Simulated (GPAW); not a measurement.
# Excited-state calculation, with input and output: BH3O

BH3O (BH2(OH)), SMILES [H]B([H])O, computed with TDDFT (RPBE)/dzp, scalar-relativistic datasets (GPAW 26.7.0).

The geometry was optimised with RPBE/lcao.

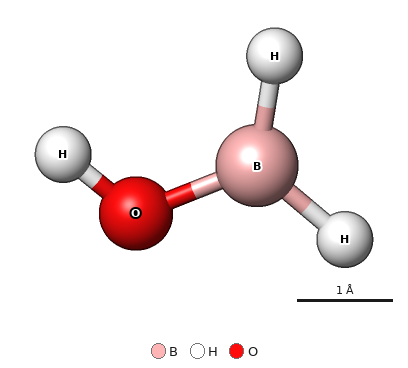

**Figure 1.** The input geometry (ball-and-stick view, seen at a tilt). Bond lengths as drawn: B–H 1.22 to 1.23 Å, B–O 1.39 Å and H–O 1.00 Å.

### Key numbers

| quantity | value |
| --- | --- |
| outcome | converged |
| energy relative to the program's reference atoms | −22.6072 eV |
| basis functions | 41 |
| HOMO | −7.23 eV |
| LUMO | −1.29 eV |
| dipole moment | 1.59 D |
| lowest excitation | 6.18 eV |
| hardware | 1 thread of Arm Neoverse V1, 24 GiB of memory available, shared host |
| wall time | 2.3 min |
| peak memory | 0.45 GiB |

### Remarks

On so coarse a grid the energy depends on the position of the molecule, which gives spurious forces.

### Input file (calc.py)
```python
from ase.io import read
from ase.units import Hartree
from gpaw import GPAW
from gpaw.lrtddft import LrTDDFT

atoms = read('relaxed.xyz')

calc = GPAW(mode='lcao',
            basis='dzp',
            h=0.22,
            xc='RPBE',
            nbands='nao',
            maxiter=150,
            poissonsolver={'name': 'fd'},
            symmetry='off',
            legacy_gpaw=True,
            txt='-')
atoms.calc = calc
atoms.get_potential_energy()

lr = LrTDDFT(calc, restrict={'jend': 15}, txt='lr.txt')
lr.diagonalize()
energies = [x.get_energy() * Hartree for x in lr][:4]
strengths = [x.get_oscillator_strength()[0] for x in lr][:4]
for n, (e, f) in enumerate(zip(energies, strengths), 1):
    print(f'{n:3d} {e:8.3f} eV  f = {f:.4f}')
```

### File relaxed.xyz
```
5
Lattice="12.485800000000001 0.0 0.0 0.0 12.2766 0.0 0.0 0.0 10.8059" Properties=species:S:1:pos:R:3:magmoms:R:1:forces:R:3 free_energy=-21.562681236674695 energy=-21.562681236674695 dipole="-0.3713594832002465 0.006186362949305145 0.1008489249129708" magmom=0.0 pbc="F F F"
B        6.36598273       6.43682532       5.28568590       0.00000000      -0.00754761      -0.00593260      -0.03406922
H        7.54930067       6.53799207       4.99195401       0.00000000       0.01961424      -0.00783924      -0.00015751
H        5.62391627       7.41710894       5.35636090       0.00000000      -0.02270292      -0.00426156       0.02633301
O        5.91476763       5.13985698       5.52490982       0.00000000      -0.00037487       0.01896642       0.02476130
H        4.95307857       5.04993280       5.79581880       0.00000000       0.00331175      -0.00043122      -0.00188068
```

Command:
```bash
python3 -u calc.py | tee calc.out
```

### The program's output
```
___ ___ ___ _ _ _
 |   |   |_  | | | |
 | | | | | . | | | |
 |__ |  _|___|_____|  26.7.0
 |___|_|

units:  Angstrom and eV
cores:  1
OpenMP: False

Versions:
  Python: 3.12.14
  ASE:    3.29.0
  Numpy:  2.5.5
  Scipy:  1.18.1
  Libxc:  7.0.0

        _gpaw.cpython-312-aarch64-linux-gnu.so

Input parameters:
  basis: dzp
  h: 0.22
  maxiter: 150
  mode: lcao
  nbands: nao
  poissonsolver: {name: fd}
  symmetry: off
  xc: RPBE

System changes: positions, numbers, cell, pbc, initial_charges, initial_magmoms

Initialize ...

species:
  B:
    name:    Boron
    Z:       5.0
    valence: 3
    core:    2
    charge:  0.0  # [|e|]
    file:    B.RPBE.gz
    compensation charges:
      type: gauss
      rc: 0.20  # [Å]
      lmax: 2
    cutoffs:
      filter: 1.14  # [Å]
      core: 1.38  # [Å]
    projectors
    | kind |    occ | energy [eV] | rcut [Å] |
    |------|--------|-------------|----------|
    |   2s |  2.000 |      -9.489 |    0.635 |
    |   2p |  1.000 |      -3.587 |    0.635 |
    |    s |        |      17.723 |    0.635 |
    |    p |        |      23.625 |    0.635 |
    |    d |        |       0.000 |    0.635 |

    LCAO basis set for B:
      Name: dzp
      File: B.dzp.basis.gz
      Number of radial functions: 5
      Number of spherical harmonics: 13
        l=0, rc=6.6719 Bohr: 2s-sz confined orbital
        l=1, rc=8.2188 Bohr: 2p-sz confined orbital
        l=0, rc=3.7500 Bohr: 2s-dz split-valence wave
        l=1, rc=4.6094 Bohr: 2p-dz split-valence wave
        l=2, rc=8.2188 Bohr: d-type Gaussian polarization
      Number of RI-basis functions 0

  H:
    name:    Hydrogen
    Z:       1.0
    valence: 1
    core:    0
    charge:  0.0  # [|e|]
    file:    H.RPBE.gz
    compensation charges:
      type: gauss
      rc: 0.15  # [Å]
      lmax: 2
    cutoffs:
      filter: 0.85  # [Å]
      core: 0.53  # [Å]
    projectors
    | kind |    occ | energy [eV] | rcut [Å] |
    |------|--------|-------------|----------|
    |   1s |  1.000 |      -6.572 |    0.476 |
    |    s |        |      20.639 |    0.476 |
    |    p |        |       0.000 |    0.476 |

    LCAO basis set for H:
      Name: dzp
      File: H.dzp.basis.gz
      Number of radial functions: 3
      Number of spherical harmonics: 5
        l=0, rc=6.4219 Bohr: 1s-sz confined orbital
        l=0, rc=3.6094 Bohr: 1s-dz split-valence wave
        l=1, rc=6.4219 Bohr: p-type Gaussian polarization
      Number of RI-basis functions 0

  O:
    name:    Oxygen
    Z:       8.0
    valence: 6
    core:    2
    charge:  0.0  # [|e|]
    file:    O.RPBE.gz
    compensation charges:
      type: gauss
      rc: 0.21  # [Å]
      lmax: 2
    cutoffs:
      filter: 1.17  # [Å]
      core: 0.83  # [Å]
    projectors
    | kind |    occ | energy [eV] | rcut [Å] |
    |------|--------|-------------|----------|
    |   2s |  2.000 |     -24.041 |    0.688 |
    |   2p |  4.000 |      -8.984 |    0.598 |
    |    s |        |       3.170 |    0.688 |
    |    p |        |      18.228 |    0.598 |
    |    d |        |       0.000 |    0.619 |

    LCAO basis set for O:
      Name: dzp
      File: O.dzp.basis.gz
      Number of radial functions: 5
      Number of spherical harmonics: 13
        l=0, rc=4.3438 Bohr: 2s-sz confined orbital
        l=1, rc=5.3906 Bohr: 2p-sz confined orbital
        l=0, rc=2.2969 Bohr: 2s-dz split-valence wave
        l=1, rc=2.8906 Bohr: 2p-dz split-valence wave
        l=2, rc=5.3906 Bohr: d-type Gaussian polarization
      Number of RI-basis functions 0

Reference energy: -2751.963111  # eV

Spin-paired calculation

Convergence criteria:
 Maximum [total energy] change in last 3 cyles: 0.0005 eV / valence electron
 Maximum integral of absolute [dens]ity change: 0.0001 electrons / valence electron
 Maximum integral of absolute [eigenst]ate change: 4e-08 eV^2 / valence electron
 Maximum number of scf [iter]ations: 150
 (Square brackets indicate name in SCF output, whereas a 'c' in
 the SCF output indicates the quantity has converged.)

Symmetries present (total): 1

  ( 1  0  0)
  ( 0  1  0)
  ( 0  0  1)

1 k-point (Gamma)
1 k-point in the irreducible part of the Brillouin zone
       k-points in crystal coordinates                weights
   0:     0.00000000    0.00000000    0.00000000          1/1

Wave functions: LCAO
  Diagonalizer: Serial LAPACK
  Atomic Correction: dense with blas
  Data-type: float

Occupation numbers: # Zero width

Eigensolver
   LCAO using direct dense diagonalizer

Densities:
  Coarse grid: 56*56*48 grid
  Fine grid: 112*112*96 grid
  Total Charge: 0.000000

Density mixing:
  Method: separate
  Backend: msr1
  Linear mixing parameter: 0.05
  old densities: 10
  Width of damping distribution: 1.1
  Damping of long wavelength oscillations: 1  # (no daming)

Hamiltonian:
  XC and Coulomb potentials evaluated on a 112*112*96 grid
  Using the RPBE Exchange-Correlation functional
  Interpolation: tri-quintic (5. degree polynomial)
  Poisson solver: Jacobi solver with 5 multi-grid levels
    Coarsest grid: 7 x 7 x 6 points
    Stencil: 6*3+1=19 point O(h^6) finite-difference Laplacian
    Max iterations: 1000
    Tolerance: 2.000000e-10

XC parameters: RPBE with 2 nearest neighbor stencil

Memory estimate:
  Process memory now: 106.89 MiB
  Calculator: 97.19 MiB
    Density: 52.18 MiB
      Arrays: 28.96 MiB
      Localized functions: 1.53 MiB
      Mixer: 21.69 MiB
    Hamiltonian: 40.74 MiB
      Arrays: 18.95 MiB
      XC: 0.00 MiB
      Poisson: 21.68 MiB
      vbar: 0.11 MiB
    Wavefunctions: 4.27 MiB
      C [qnM]: 0.01 MiB
      S, T [2 x qmm]: 0.03 MiB
      P [aqMi]: 0.00 MiB
      BasisFunctions: 4.23 MiB
      Eigensolver: 0.00 MiB

Total number of cores used: 1

Number of atoms: 5
Number of atomic orbitals: 41
Number of bands in calculation: 41
Number of valence electrons: 12
Bands to converge: occupied

... initialized

Initializing position-dependent things.

Density initialized from atomic densities
         .------------------------------.
        /|                              |
       / |                              |
      /  |                              |
     /   |                              |
    /    |                              |
   /     |                              |
  /      |                              |
 *       |                              |
 |       |                              |
 |       |          HB                  |
 |       |       H O    H               |
 |       |                              |
 |       .------------------------------.
 |      /                              /
 |     /                              /
 |    /                              /
 |   /                              /
 |  /                              /
 | /                              /
 |/                              /
 *------------------------------*

Atomic positions and initial magnetic moments

Positions:
   0 B      6.365983    6.436825    5.285686    ( 0.0000,  0.0000,  0.0000)
   1 H      7.549301    6.537992    4.991954    ( 0.0000,  0.0000,  0.0000)
   2 H      5.623916    7.417109    5.356361    ( 0.0000,  0.0000,  0.0000)
   3 O      5.914768    5.139857    5.524910    ( 0.0000,  0.0000,  0.0000)
   4 H      4.953079    5.049933    5.795819    ( 0.0000,  0.0000,  0.0000)

Unit cell:
           periodic     x           y           z      points  spacing
  1. axis:    no    12.485800    0.000000    0.000000    56     0.2230
  2. axis:    no     0.000000   12.276600    0.000000    56     0.2192
  3. axis:    no     0.000000    0.000000   10.805900    48     0.2251

  Lengths:  12.485800  12.276600  10.805900
  Angles:   90.000000  90.000000  90.000000

Effective grid spacing dv^(1/3) = 0.2224

iter:   1 00:00:02   -23.869038        c
iter:   2 00:00:03   -23.649290        c -0.72
iter:   3 00:00:04   -22.631030        c -0.76
iter:   4 00:00:05   -22.610296        c -1.36
iter:   5 00:00:06   -22.607491        c -1.99
iter:   6 00:00:07   -22.607286c       c -2.41
iter:   7 00:00:08   -22.607204c       c -2.84
iter:   8 00:00:08   -22.607221c       c -3.53
iter:   9 00:00:09   -22.607192c       c -3.93
iter:  10 00:00:09   -22.607106c       c -4.72c

Converged after 10 iterations.

Dipole moment: (-0.313575, -0.051930, 0.091031) |e|*Ang

Energy contributions relative to reference atoms: (reference = -2751.963111)

Kinetic:        +16.097684
Potential:      -19.517771
External:        +0.000000
XC:             -19.822766
Entropy (-ST):   +0.000000
Local:           +0.635747
SIC:             +0.000000
--------------------------
Free energy:    -22.607106
Extrapolated:   -22.607106

 Band  Eigenvalues  Occupancy
    0    -25.47565    2.00000
    1    -13.86065    2.00000
    2    -10.82723    2.00000
    3     -9.31920    2.00000
    4     -8.54847    2.00000
    5     -7.22944    2.00000
    6     -1.28991    0.00000
    7      0.78386    0.00000
    8      3.42716    0.00000
    9      4.23071    0.00000
   10      5.37329    0.00000
   11      6.83481    0.00000
   12      7.49934    0.00000
   13      8.57221    0.00000
   14     11.07009    0.00000
   15     11.22401    0.00000
   16     14.57043    0.00000
   17     15.29976    0.00000
   18     15.93437    0.00000
   19     17.69513    0.00000
   20     19.88189    0.00000
   21     20.58182    0.00000
   22     23.03703    0.00000
   23     25.05650    0.00000
   24     25.51005    0.00000
   25     26.48430    0.00000
   26     27.59098    0.00000
   27     29.70987    0.00000
   28     30.85394    0.00000
   29     34.18509    0.00000
   30     36.99745    0.00000
   31     39.25002    0.00000
   32     42.34497    0.00000
   33     43.05655    0.00000
   34     49.34286    0.00000
   35     51.23702    0.00000
   36     53.57083    0.00000
   37     56.00533    0.00000
   38     61.92789    0.00000
   39     65.94819    0.00000
   40     72.80468    0.00000

Fermi level: -4.25968

Gap: 5.940 eV
Transition (v -> c):
  (s=0, k=0, n=5, [0.00, 0.00, 0.00]) -> (s=0, k=0, n=6, [0.00, 0.00, 0.00])
No difference between direct/indirect transitions
Initializing position-dependent things.

         .------------------------------.
        /|                              |
       / |                              |
      /  |                              |
     /   |                              |
    /    |                              |
   /     |                              |
  /      |                              |
 *       |                              |
 |       |                              |
 |       |          HB                  |
 |       |       H O    H               |
 |       |                              |
 |       .------------------------------.
 |      /                              /
 |     /                              /
 |    /                              /
 |   /                              /
 |  /                              /
 | /                              /
 |/                              /
 *------------------------------*

Atomic positions and initial magnetic moments

Positions:
   0 B      6.365983    6.436825    5.285686    ( 0.0000,  0.0000,  0.0000)
   1 H      7.549301    6.537992    4.991954    ( 0.0000,  0.0000,  0.0000)
   2 H      5.623916    7.417109    5.356361    ( 0.0000,  0.0000,  0.0000)
   3 O      5.914768    5.139857    5.524910    ( 0.0000,  0.0000,  0.0000)
   4 H      4.953079    5.049933    5.795819    ( 0.0000,  0.0000,  0.0000)

Unit cell:
           periodic     x           y           z      points  spacing
  1. axis:    no    12.485800    0.000000    0.000000    56     0.2230
  2. axis:    no     0.000000   12.276600    0.000000    56     0.2192
  3. axis:    no     0.000000    0.000000   10.805900    48     0.2251

  Lengths:  12.485800  12.276600  10.805900
  Angles:   90.000000  90.000000  90.000000

Effective grid spacing dv^(1/3) = 0.2224

iter:   1 00:00:10   -22.607186        c      c
iter:   2 00:00:10   -22.607186        c      c
iter:   3 00:00:10   -22.607186c       c      c

Converged after 3 iterations.

Dipole moment: (-0.313575, -0.051930, 0.091031) |e|*Ang

Energy contributions relative to reference atoms: (reference = -2751.963111)

Kinetic:        +16.097684
Potential:      -19.517851
External:        +0.000000
XC:             -19.822766
Entropy (-ST):   +0.000000
Local:           +0.635747
SIC:             +0.000000
--------------------------
Free energy:    -22.607186
Extrapolated:   -22.607186

 Band  Eigenvalues  Occupancy
    0    -25.47563    2.00000
    1    -13.86063    2.00000
    2    -10.82723    2.00000
    3     -9.31920    2.00000
    4     -8.54846    2.00000
    5     -7.22944    2.00000
    6     -1.28991    0.00000
    7      0.78388    0.00000
    8      3.42716    0.00000
    9      4.23071    0.00000
   10      5.37329    0.00000
   11      6.83481    0.00000
   12      7.49934    0.00000
   13      8.57221    0.00000
   14     11.07010    0.00000
   15     11.22402    0.00000
   16     14.57044    0.00000
   17     15.29975    0.00000
   18     15.93437    0.00000
   19     17.69514    0.00000
   20     19.88190    0.00000
   21     20.58183    0.00000
   22     23.03702    0.00000
   23     25.05650    0.00000
   24     25.51006    0.00000
   25     26.48431    0.00000
   26     27.59098    0.00000
   27     29.70987    0.00000
   28     30.85394    0.00000
   29     34.18509    0.00000
   30     36.99746    0.00000
   31     39.25003    0.00000
   32     42.34498    0.00000
   33     43.05656    0.00000
   34     49.34286    0.00000
   35     51.23703    0.00000
   36     53.57084    0.00000
   37     56.00533    0.00000
   38     61.92789    0.00000
   39     65.94820    0.00000
   40     72.80468    0.00000

Fermi level: -4.25968

Gap: 5.940 eV
Transition (v -> c):
  (s=0, k=0, n=5, [0.00, 0.00, 0.00]) -> (s=0, k=0, n=6, [0.00, 0.00, 0.00])
No difference between direct/indirect transitions
  1    6.179 eV  f = 0.0001
  2    8.169 eV  f = 0.0220
  3    8.289 eV  f = 0.0066
  4    8.935 eV  f = 0.0887
```

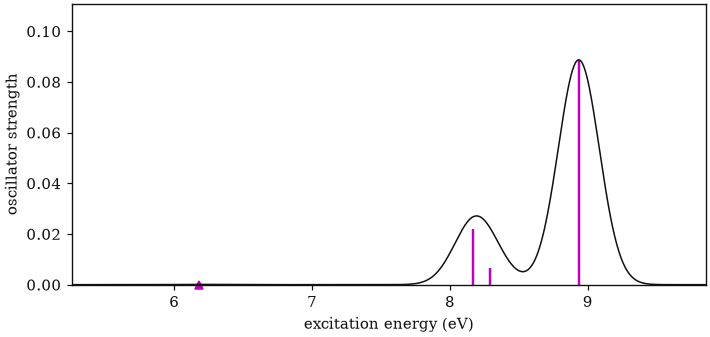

**Figure 2.** Computed excitations as sticks (degenerate states added up, dark ones marked on the axis), with a Gaussian envelope of 0.35 eV full width at half maximum, scaled to the tallest. Of the 4 states the lowest lies at 6.18 eV (f = 0.000); the strongest line is at 8.93 eV, or 139 nm (f = 0.089).

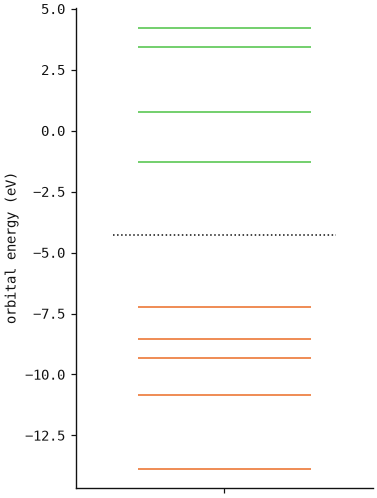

**Figure 3.** Orbital energies near the frontier; the dotted line parts filled from empty levels, and levels within 0.02 eV of each other stand side by side. Highest filled −7.23 eV, lowest empty −1.29 eV, 5.94 eV apart.
